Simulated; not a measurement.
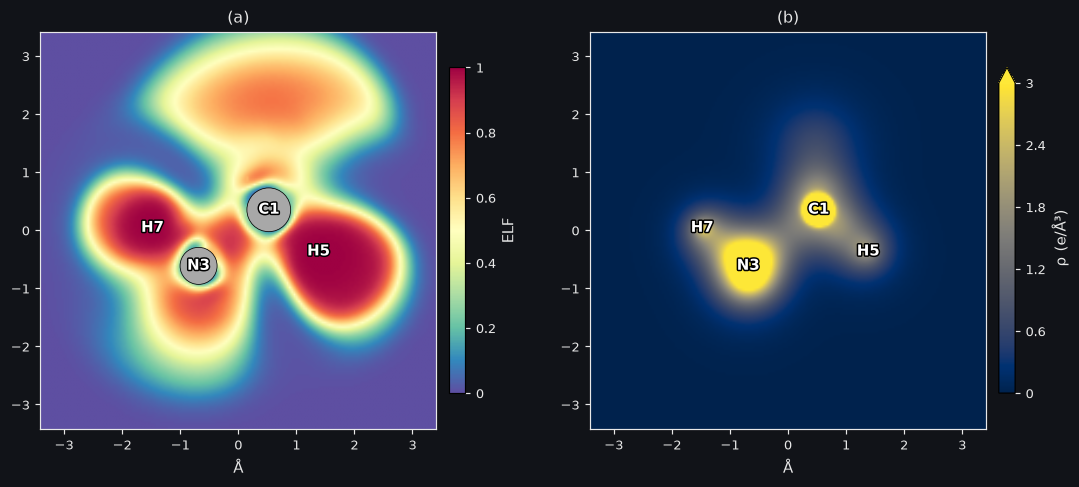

The picture shows: CH$_{5}$N$_{2}$ (SMILES [NH-]CN) (charge −1). (a) electron localisation function; (b) electron density on the plane of atoms C1, N3 and H7. Grey discs cover the atomic cores in the ELF map.

Geometry: r2SCAN-D4/def2-SVPD; the highest occupied orbital lies above zero, a sign that basis and functional describe the outermost electron poorly.

Theory: isolated molecule in a Gaussian basis; Kohn-Sham density functional theory, functional PBE0.

Input file:

```
basis:
  gaussian:
    orbitals: def2-TZVPD
crystal:
  periodic: [false, false, false]
  atoms:
    - {symbol: C, position_ang: [-0.456611, -0.221859, -1.738881]}
    - {symbol: "N", position_ang: [-1.214589, -0.250900, -2.910578]}
    - {symbol: "N", position_ang: [0.499632, -1.406474, -1.464004]}
    - {symbol: H, position_ang: [-2.001157, -0.896708, -2.761474]}
    - {symbol: H, position_ang: [-1.015031, -0.154574, -0.755811]}
    - {symbol: H, position_ang: [0.232571, 0.653370, -1.749989]}
    - {symbol: H, position_ang: [0.898774, -1.576450, -2.394971]}
    - {symbol: H, position_ang: [-0.124341, -2.213711, -1.360363]}
total_charge: -1
magnetization:
  spin_polarized: false
hamiltonian:
  xc: pbe0
output: {forces: true, orbitals: {seedname: orbitals}}
```

Launched as:

```sh
dft run input.yaml --threads 2 --pin off --max-ram 4350MiB --events-out events.jsonl --progress --plain --runs-dir runs
```

Describe what can be read from this map.

- Atoms in the plane: C, N and H.
- N–H (1.03 Å): the density is about 2.8 e/Å³ at the midpoint; the ELF climbs to about 1 towards the hydrogen, as it does in any bond to H; a covalent bond by its length.
- C–N (1.55 Å): ρ at the midpoint is about 1.6 e/Å³; the ELF peaks at about 0.90 between the atoms; a covalent bond.
- C–H (1.13 Å): ρ is about 1.8 e/Å³ halfway; the ELF climbs to about 1 towards the hydrogen; an ordinary covalent bond to hydrogen.
- The ELF also peaks beside N2, away from the bonds: lone-pair regions.

The run behind this (8 atoms in its input) took 2.2 s on 2 threads of Arm Neoverse V1. The host was shared with other jobs. The program was a development build.
